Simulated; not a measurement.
**Run report: C₂H₁₀OSi, geometry relaxation**

- system: C₂H₁₀OSi
- method: RKS PBE/def2-SVP

The input holds or restrains some coordinates. It belongs to a series of runs on one base structure; here: pulled along the bonds that form and break, towards end B. Figures and captions count atoms from 1; the log counts them from 0 in places.

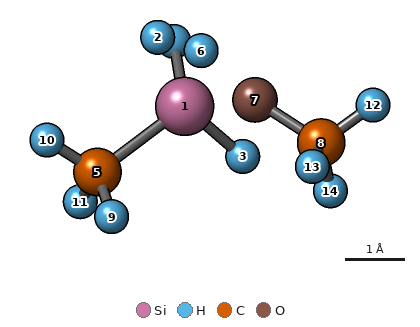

Figure 1. The input geometry (ball-and-stick view, seen at a tilt; atoms are numbered from 1 in the order of the input).

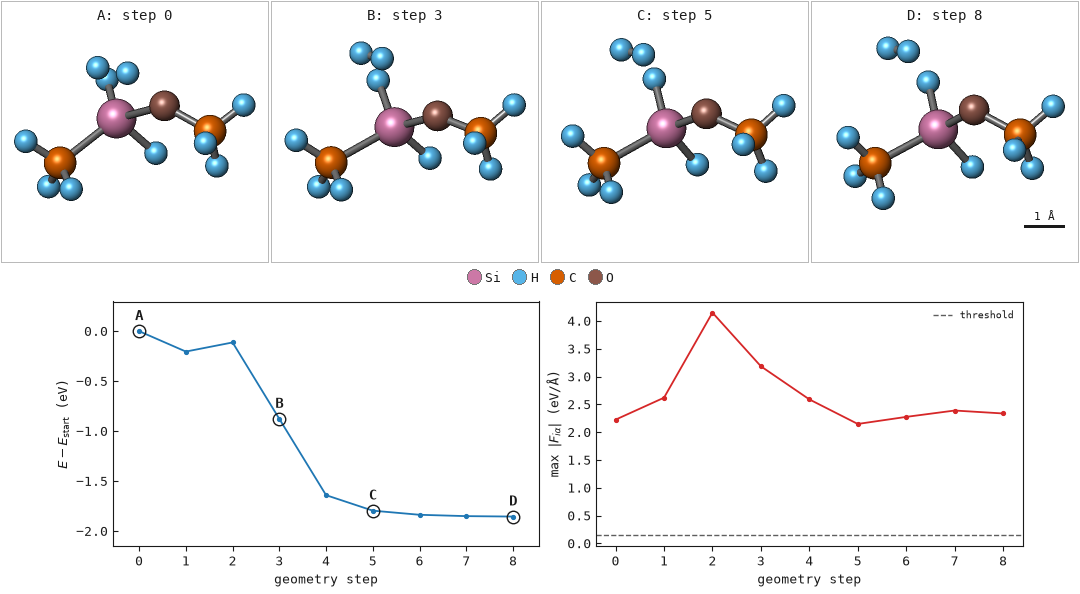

Figure 2. Frames of the restrained relaxation (ball-and-stick view, seen at a tilt) above the curves, on which the letters mark them (the first geometry is step 0 here and step 1 in the log).

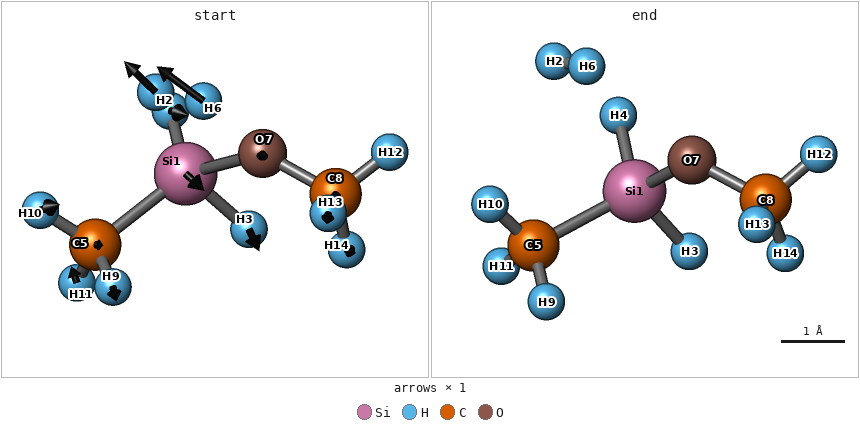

Figure 3. Before (left) and after (right) the restrained relaxation, at one scale (ball-and-stick view, seen at a tilt). The black arrows give the displacements, at true length. The largest move after the best rigid fit is that of H6, 0.93 Å. Largest moves by element: H 0.93 Å, Si 0.42 Å, O 0.17 Å, C 0.15 Å. Among the contacts that change: Si1–O7 2.063 → 1.735 Å, H2–H6 0.979 → 0.706 Å, Si1–H4 1.462 → 1.502 Å, Si1–H3 1.476 → 1.511 Å. New bonds form: H2–H6 (0.98 → 0.71 Å). Among the angles that change: H3–Si1–O7 90.7° → 106.4°, H4–Si1–O7 123.4° → 108.6°, Si1–O7–C8 131.8° → 124.7°. Over 8 geometry steps the energy falls by 1.854 eV. Largest force component: 2.2 eV/Å at the start, 2.3 eV/Å at the end. (Atoms are counted from 1 in the order of the input.)

The input and output of the run follow.

### Input
```yaml
crystal:
  periodic: [false, false, false]
  atoms:
    - { symbol: Si, position_ang: [-0.6774, 0.1835, -0.862] }
    - { symbol: H, position_ang: [-0.3887, 1.8039, 0.0411] }
    - { symbol: H, position_ang: [-0.1586, -1.0628, -1.4583] }
    - { symbol: H, position_ang: [-1.0907, 0.9686, -2.0242] }
    - { symbol: C, position_ang: [-2.0277, -0.3613, 0.3505] }
    - { symbol: H, position_ang: [0.4992, 1.5834, 0.3909] }
    - { symbol: O, position_ang: [1.1052, 0.4808, 0.1322] }
    - { symbol: C, position_ang: [2.2002, -0.3646, 0.3615] }
    - { symbol: H, position_ang: [-1.6027, -0.9022, 1.1905] }
    - { symbol: H, position_ang: [-2.5953, 0.4726, 0.7491] }
    - { symbol: H, position_ang: [-2.7268, -1.0269, -0.145] }
    - { symbol: H, position_ang: [3.0798, -0.0046, -0.1792] }
    - { symbol: H, position_ang: [2.4233, -0.3979, 1.4324] }
    - { symbol: H, position_ang: [1.9603, -1.3725, 0.0207] }
basis:
  gaussian: { orbitals: def2-SVP }
hamiltonian:
  xc: pbe
relax:
  f_tol: 0.15
  max_steps: 25
  restrain:
    - { distance: [0, 6], at: 1.77, k: 30.0 }
    - { distance: [5, 1], at: 0.62, k: 30.0 }
    - { distance: [0, 1], at: 2.72, k: 30.0 }
    - { distance: [5, 6], at: 2.27, k: 30.0 }
```

Command:
```bash
dft run input.yaml --threads 2 --pin off --max-ram 3072MiB --backend cpu --events-out ev --progress --plain --runs-dir out
```

### Output
```
The last accepted step is kept in [file] (removed where the run ends without a failure and the disk answers)
Engine: dft, x86_64-unknown-linux-gnu
Functional definition: PBE
  parameter kappa = 0.804
  parameter beta = 0.06672455060314922
  exchange = pbe_x(kappa = kappa, mu = beta*pi^2/3)
  correlation = pbe_c(beta = beta)
1235 factors; their error is unknown
mean field evaluation 1: about -12132.7713 eV, gradient 7.0e1 eV
mean field evaluation 2: about -12099.9859 eV, gradient 1.4e2 eV
mean field evaluation 4: about -12144.1140 eV, gradient 8.6e0 eV
mean field evaluation 8: about -12144.2745 eV, gradient 1.5e-1 eV
mean field evaluation 16: about -12144.2142 eV, gradient 3.0e-4 eV
mean field -12144.21424374 eV, -446.2916418134 hartree, gradient 3.9e-5 eV, S^2 0.000000; 0 other end points of the search recorded, 0 dependent functions left out
the calculation of the forces begins
reference -12144.21428264 eV, -446.2916432428 hartree; 22, 22 occupied and 88, 88 virtual orbitals, 1235 factors
relax step   1: F+E_penalty+E_count = -12144.21424374 eV  Δ(F+E_penalty+E_count) = +0.000e0 eV  max|allowed force component| = 2.225e0 eV/Å  E_restraint = 28.44112434 eV  max|allowed force component, restraints' pulls added| = 2.756e1 eV/Å  Δτ_max = 0.0000 Å  (27 SCF iters, accepted)
  distance Si 0 - O 6 = 2.0626 Å
  distance H 5 - H 1 = 0.9795 Å
  distance Si 0 - H 1 = 1.8774 Å
  distance H 5 - O 6 = 1.2845 Å
these checks for a lower state are left out or cut short: starts, cluster_reference, orbital_swaps, neighbouring_geometries, increment
1235 factors; their error is unknown
mean field -12144.41836995 eV, -446.2991433131 hartree, gradient 9.8e-6 eV, S^2 0.000000; 0 other end points of the search recorded, 0 dependent functions left out
[... from here on the field's lines of each further geometry are left out, up to the last ...]
relax step   2: F+E_penalty+E_count = -12144.41836995 eV  Δ(F+E_penalty+E_count) = -2.041e-1 eV  max|allowed force component| = 2.620e0 eV/Å  E_restraint = 12.83139248 eV  max|allowed force component, restraints' pulls added| = 1.921e1 eV/Å  Δτ_max = 0.1948 Å  (34 SCF iters, accepted)
relax step   3: F+E_penalty+E_count = -12144.32711809 eV  Δ(F+E_penalty+E_count) = +9.125e-2 eV  max|allowed force component| = 4.150e0 eV/Å  E_restraint = 4.02230882 eV  max|allowed force component, restraints' pulls added| = 9.815e0 eV/Å  Δτ_max = 0.1947 Å  (34 SCF iters, accepted)
relax step   4: F+E_penalty+E_count = -12145.09187264 eV  Δ(F+E_penalty+E_count) = -7.648e-1 eV  max|allowed force component| = 3.185e0 eV/Å  E_restraint = 0.39892850 eV  max|allowed force component, restraints' pulls added| = 3.071e0 eV/Å  Δτ_max = 0.1948 Å  (35 SCF iters, accepted)
relax step   5: F+E_penalty+E_count = -12145.85453194 eV  Δ(F+E_penalty+E_count) = -7.627e-1 eV  max|allowed force component| = 2.590e0 eV/Å  E_restraint = 0.15185754 eV  max|allowed force component, restraints' pulls added| = 1.056e0 eV/Å  Δτ_max = 0.1947 Å  (28 SCF iters, accepted)
relax step   6: F+E_penalty+E_count = -12146.00961155 eV  Δ(F+E_penalty+E_count) = -1.551e-1 eV  max|allowed force component| = 2.148e0 eV/Å  E_restraint = 0.15925430 eV  max|allowed force component, restraints' pulls added| = 6.226e-1 eV/Å  Δτ_max = 0.1947 Å  (28 SCF iters, accepted)
relax step   7: F+E_penalty+E_count = -12146.05078736 eV  Δ(F+E_penalty+E_count) = -4.118e-2 eV  max|allowed force component| = 2.275e0 eV/Å  E_restraint = 0.14047077 eV  max|allowed force component, restraints' pulls added| = 5.209e-1 eV/Å  Δτ_max = 0.2000 Å  (35 SCF iters, accepted)
relax step   8: F+E_penalty+E_count = -12146.06427824 eV  Δ(F+E_penalty+E_count) = -1.349e-2 eV  max|allowed force component| = 2.390e0 eV/Å  E_restraint = 0.13289286 eV  max|allowed force component, restraints' pulls added| = 1.835e-1 eV/Å  Δτ_max = 0.0959 Å  (29 SCF iters, accepted)
the calculation of the forces begins
reference -12146.06857132 eV, -446.3597870951 hartree; 22, 22 occupied and 88, 88 virtual orbitals, 1235 factors
relax step   9: F+E_penalty+E_count = -12146.06853351 eV  Δ(F+E_penalty+E_count) = -4.255e-3 eV  max|allowed force component| = 2.337e0 eV/Å  E_restraint = 0.13011640 eV  max|allowed force component, restraints' pulls added| = 5.571e-2 eV/Å  Δτ_max = 0.0711 Å  (29 SCF iters, accepted)
  distance Si 0 - O 6 = 1.7354 Å
  distance H 5 - H 1 = 0.7060 Å
  distance Si 0 - H 1 = 2.7289 Å
  distance H 5 - O 6 = 2.2726 Å
1235 factors; their error is unknown
mean field evaluation 96: about -12146.0685 eV, gradient 6.2e-5 eV
mean field -12146.06853351 eV, -446.3597857055 hartree, gradient 9.4e-6 eV, S^2 0.000000; 1 other end points of the search recorded, 0 dependent functions left out
the calculation of the forces begins
reference -12146.06857132 eV, -446.3597870951 hartree; 22, 22 occupied and 88, 88 virtual orbitals, 1235 factors
Total energy: -12146.06857132 eV, -446.3597870951 hartree
Atom 0 at    -0.423307    -0.130646    -0.780322 Å, force     0.882408     0.084413     0.376281 eV/Å
Atom 1 at    -0.717648     2.427351     0.123551 Å, force    -2.336705     0.705993    -0.956629 eV/Å
Atom 2 at    -0.109352    -1.439944    -1.465283 Å, force     0.018977    -0.015497    -0.009202 eV/Å
Atom 3 at    -0.742330     0.897333    -1.827646 Å, force     0.002775    -0.007223    -0.001773 eV/Å
Atom 4 at    -1.888064    -0.389982     0.374739 Å, force     0.032555     0.039167    -0.030639 eV/Å
Atom 5 at    -0.085424     2.298847     0.410182 Å, force     2.270652    -0.391400     1.050937 eV/Å
Atom 6 at     1.025985     0.350708     0.043910 Å, force    -0.869365    -0.360415    -0.508191 eV/Å
Atom 7 at     2.138550    -0.488156     0.269882 Å, force    -0.035317    -0.055182     0.028918 eV/Å
Atom 8 at    -1.645971    -1.162212     1.130074 Å, force    -0.017302    -0.040996     0.055713 eV/Å
Atom 9 at    -2.175467     0.538748     0.904086 Å, force     0.006253     0.008233     0.018817 eV/Å
Atom 10 at    -2.766980    -0.740639    -0.207820 Å, force     0.041630    -0.001282    -0.003228 eV/Å
Atom 11 at     3.056476    -0.047218    -0.179860 Å, force    -0.011326     0.018218    -0.007981 eV/Å
Atom 12 at     2.322241    -0.603704     1.362380 Å, force     0.000376     0.004328    -0.001052 eV/Å
Atom 13 at     2.011391    -1.510486    -0.157675 Å, force     0.014388     0.011643    -0.011972 eV/Å
Dipole moment:    -0.052042    -0.197472     0.081590 e Å
```

### Trajectory as extended XYZ (Å, eV, eV/Å), 9 frames, from step=1 to step=9
```
14
Properties=species:S:1:pos:R:3:forces:R:3 step=1 energy=-12144.21424
Si   -0.6774    0.1835   -0.8620    1.6035   0.3230   2.2253
H    -0.3887    1.8039    0.0411   -0.1045   0.5764   0.1899
H    -0.1586   -1.0628   -1.4583    0.3634  -0.5849  -0.2557
H    -1.0907    0.9686   -2.0242   -0.2490   0.5344  -0.5559
C    -2.0277   -0.3613    0.3505    0.3796   0.4406  -0.5667
H     0.4992    1.5834    0.3909   -0.7256  -0.2420  -0.4608
O     1.1052    0.4808    0.1322   -1.5629  -0.3990  -1.0704
C     2.2002   -0.3646    0.3615   -0.0671   0.3282   0.0302
H    -1.6027   -0.9022    1.1905    0.4434  -0.3685   0.5379
H    -2.5953    0.4726    0.7491   -0.3644   0.6655   0.2754
H    -2.7268   -1.0269   -0.1450   -0.4997  -0.5685  -0.4589
H     3.0798   -0.0046   -0.1792    0.6337   0.0815  -0.2740
H     2.4233   -0.3979    1.4324    0.2071  -0.1225   0.5705
H     1.9603   -1.3725    0.0207   -0.0574  -0.6642  -0.1868
14
Properties=species:S:1:pos:R:3:forces:R:3 step=2 energy=-12144.41837
Si   -0.6426    0.0740   -0.8886    1.6565   1.4437   2.5600
H    -0.3270    1.9574    0.1439   -1.1243   1.0141  -0.0940
H    -0.1465   -1.0910   -1.4711    0.5764  -2.1433  -1.1343
H    -1.0887    0.9657   -2.0215    0.2399   0.1944   0.2501
C    -2.0242   -0.3615    0.3459    0.4990   0.3292  -0.3792
H     0.3779    1.7252    0.4016    0.1858  -0.1686   0.0010
O     1.0906    0.3561    0.0610   -2.6201   1.4222  -0.7635
C     2.2114   -0.3809    0.3593   -0.5879  -0.7559  -0.7585
H    -1.5996   -0.9048    1.1939    0.2955  -0.2670   0.3651
H    -2.5958    0.4783    0.7493   -0.1229   0.4968   0.0685
H    -2.7308   -1.0313   -0.1481   -0.3817  -0.4048  -0.3595
H     3.0863   -0.0043   -0.1824    0.6408   0.0870  -0.2330
H     2.4234   -0.3981    1.4372    0.0610   0.0017   0.5126
H     1.9659   -1.3848    0.0198    0.6820  -1.2495  -0.0353
14
Properties=species:S:1:pos:R:3:forces:R:3 step=3 energy=-12144.32712
Si   -0.5958   -0.0186   -0.8976    1.3328   2.7759   2.8519
H    -0.3136    2.0910    0.2134   -4.1497   1.9153  -1.2756
H    -0.1371   -1.1358   -1.4952    0.7021  -3.3229  -1.8647
H    -1.0789    0.9638   -2.0078    0.6134  -0.2216   0.7560
C    -2.0163   -0.3597    0.3417    0.5455   0.0445  -0.3005
H     0.2946    1.8960    0.4443    3.5961  -1.2191   1.3157
O     1.0696    0.2351   -0.0127   -3.9925   2.7409  -0.9314
C     2.2086   -0.4027    0.3467   -0.1214  -1.1516  -0.5887
H    -1.5971   -0.9073    1.1974    0.1485  -0.1975   0.2575
H    -2.5945    0.4837    0.7480    0.0929   0.3806  -0.1019
H    -2.7331   -1.0339   -0.1516   -0.1954  -0.2182  -0.2316
H     3.0912   -0.0043   -0.1846    0.4004   0.0412  -0.1335
H     2.4197   -0.3966    1.4384   -0.1207   0.0925   0.1853
H     1.9828   -1.4106    0.0199    1.1479  -1.6601   0.0616
14
Properties=species:S:1:pos:R:3:forces:R:3 step=4 energy=-12145.09187
Si   -0.5484   -0.0872   -0.8893    0.9503   1.9546   1.7450
H    -0.3528    2.2691    0.2743   -3.1850   1.3972  -1.0629
H    -0.1322   -1.2362   -1.5543    0.0585  -2.2885  -1.3756
H    -1.0451    0.9490   -1.9688    0.7214  -0.3924   0.8058
C    -2.0012   -0.3638    0.3373    0.4009  -0.1910  -0.1906
H     0.2628    2.0733    0.5185    2.9190  -0.9608   1.1292
O     1.0135    0.1527   -0.0900   -2.5490   2.2321  -0.3552
C     2.1875   -0.4320    0.3216   -0.0864  -0.7420  -0.3377
H    -1.5952   -0.9138    1.2046    0.0125  -0.1378   0.1702
H    -2.5810    0.4922    0.7371    0.2903   0.2148  -0.2250
H    -2.7322   -1.0366   -0.1572   -0.0028  -0.0537  -0.0922
H     3.0882   -0.0061   -0.1855   -0.1321  -0.0364  -0.0797
H     2.4036   -0.3893    1.4275   -0.4289   0.1325  -0.2634
H     2.0325   -1.4713    0.0245    1.0314  -1.1286   0.1320
14
Properties=species:S:1:pos:R:3:forces:R:3 step=5 energy=-12145.85453
Si   -0.5250   -0.1209   -0.8748    1.0422  -0.3086   0.7330
H    -0.3993    2.3613    0.2863   -2.5899   0.9854  -1.0406
H    -0.2405   -1.3744   -1.6385   -0.2150  -0.3074  -0.1889
H    -0.9068    0.9476   -1.8660    0.2292   0.0924   0.1250
C    -1.9651   -0.3926    0.3422    0.0670  -0.0121  -0.1147
H     0.2185    2.2009    0.5755    2.4035  -0.6257   1.1141
O     0.9773    0.1765   -0.1032   -1.0098   0.8795  -0.1703
C     2.1568   -0.4493    0.2932   -0.1252  -0.4268  -0.1357
H    -1.6049   -0.9480    1.2327   -0.0258   0.0001  -0.0051
H    -2.4919    0.5241    0.6923    0.2474  -0.0701  -0.1099
H    -2.7208   -1.0332   -0.1663    0.0480   0.0428   0.0296
H     3.0529    0.0053   -0.1973   -0.1651  -0.0479  -0.0717
H     2.3399   -0.3707    1.3992   -0.2608   0.0029  -0.2354
H     2.1091   -1.5266    0.0250    0.3543  -0.2046   0.0706
14
Properties=species:S:1:pos:R:3:forces:R:3 step=6 energy=-12146.00961
Si   -0.4859   -0.1128   -0.8399    1.1612  -0.5756   0.4203
H    -0.5870    2.4020    0.2539   -2.1481   0.8830  -0.6632
H    -0.2907   -1.3999   -1.6349   -0.0059   0.1730   0.0865
H    -0.8010    0.9976   -1.7948    0.0718   0.0480  -0.0212
C    -1.9275   -0.3895    0.3526   -0.0323   0.1005  -0.0225
H     0.0555    2.2080    0.4885    2.0708  -0.5857   0.7771
O     1.0179    0.2189   -0.0551   -1.1915   0.2350  -0.4944
C     2.1747   -0.4902    0.2843   -0.0556  -0.1956   0.0001
H    -1.6017   -0.9669    1.2427   -0.0146   0.0248  -0.0250
H    -2.3940    0.5599    0.6955    0.1033  -0.1171   0.0083
H    -2.7095   -0.9860   -0.1693    0.0673   0.0638   0.0317
H     3.0657   -0.0336   -0.2052   -0.0144  -0.0332  -0.0103
H     2.3411   -0.4394    1.3872    0.0041  -0.0565  -0.0732
H     2.1425   -1.5683   -0.0052   -0.0162   0.0357  -0.0142
14
Properties=species:S:1:pos:R:3:forces:R:3 step=7 energy=-12146.05079
Si   -0.4199   -0.1625   -0.7646    0.7450   0.4551   0.3268
H    -0.7061    2.3918    0.1686   -2.2753   0.6328  -0.9515
H    -0.1481   -1.4547   -1.5058    0.0571   0.0159   0.1304
H    -0.6807    0.9194   -1.7706   -0.1258  -0.0665  -0.1132
C    -1.9123   -0.3740    0.3703    0.0357  -0.1982  -0.0617
H    -0.0729    2.2862    0.4652    2.1961  -0.2943   1.0552
O     1.0170    0.3321    0.0637   -0.7259  -0.7480  -0.5045
C     2.1515   -0.4903    0.2530    0.0514   0.0542   0.1501
H    -1.6807   -1.0699    1.2064   -0.0570   0.0606  -0.0722
H    -2.2797    0.5814    0.7954    0.0780  -0.0336  -0.0220
H    -2.7312   -0.8238   -0.2363    0.0282   0.0309   0.1030
H     3.0328   -0.0380   -0.2523    0.0665   0.0008   0.0169
H     2.3797   -0.5638    1.3409    0.0628  -0.0161  -0.0282
H     2.0508   -1.5340   -0.1337   -0.1368   0.1065  -0.0292
14
Properties=species:S:1:pos:R:3:forces:R:3 step=8 energy=-12146.06428
Si   -0.4237   -0.1324   -0.7954    0.9761   0.1094   0.5637
H    -0.7191    2.4058    0.1738   -2.3896   0.5896  -0.8907
H    -0.1168   -1.4511   -1.4663    0.0326   0.0218  -0.0439
H    -0.7175    0.9109   -1.8340   -0.0737  -0.0433  -0.0251
C    -1.8743   -0.3887    0.3718   -0.1150  -0.0588  -0.0717
H    -0.0723    2.3166    0.4423    2.3014  -0.2692   0.9749
O     1.0122    0.3569    0.0453   -0.7245  -0.5343  -0.5223
C     2.1224   -0.4903    0.2657    0.0436   0.0828  -0.0452
H    -1.6386   -1.1225    1.1722    0.0367   0.0637  -0.0783
H    -2.2017    0.5563    0.8452   -0.0163   0.0021   0.0327
H    -2.7236   -0.7956   -0.2201   -0.0181   0.0276   0.0629
H     3.0305   -0.0631   -0.2175    0.0127  -0.0025   0.0251
H     2.3325   -0.5820    1.3543   -0.0107   0.0105   0.0345
H     1.9901   -1.5211   -0.1374   -0.0551   0.0007  -0.0164
14
Properties=species:S:1:pos:R:3:forces:R:3 step=9 energy=-12146.06853
Si   -0.4233   -0.1306   -0.7803    0.8824   0.0844   0.3763
H    -0.7176    2.4274    0.1236   -2.3367   0.7060  -0.9566
H    -0.1094   -1.4399   -1.4653    0.0190  -0.0155  -0.0092
H    -0.7423    0.8973   -1.8276    0.0028  -0.0072  -0.0018
C    -1.8881   -0.3900    0.3747    0.0326   0.0392  -0.0306
H    -0.0854    2.2988    0.4102    2.2707  -0.3914   1.0509
O     1.0260    0.3507    0.0439   -0.8694  -0.3604  -0.5082
C     2.1385   -0.4882    0.2699   -0.0353  -0.0552   0.0289
H    -1.6460   -1.1622    1.1301   -0.0173  -0.0410   0.0557
H    -2.1755    0.5387    0.9041    0.0063   0.0082   0.0188
H    -2.7670   -0.7406   -0.2078    0.0416  -0.0013  -0.0032
H     3.0565   -0.0472   -0.1799   -0.0113   0.0182  -0.0080
H     2.3222   -0.6037    1.3624    0.0004   0.0043  -0.0011
H     2.0114   -1.5105   -0.1577    0.0144   0.0116  -0.0120
```

### Summary

- outcome: converged under the restraints of the input
- total energy: −12146.0686 eV
- mean-field energy: −12146.0686 eV
- largest force (length of the vector) at the end, held atoms and coordinates included: 2.622 eV/Å
- hardware: 2 threads of Intel Xeon (Sapphire Rapids), 16 GiB of memory available, shared host
- wall time: 14 s (CPU time 27 s)
- peak memory: 0.16 GiB
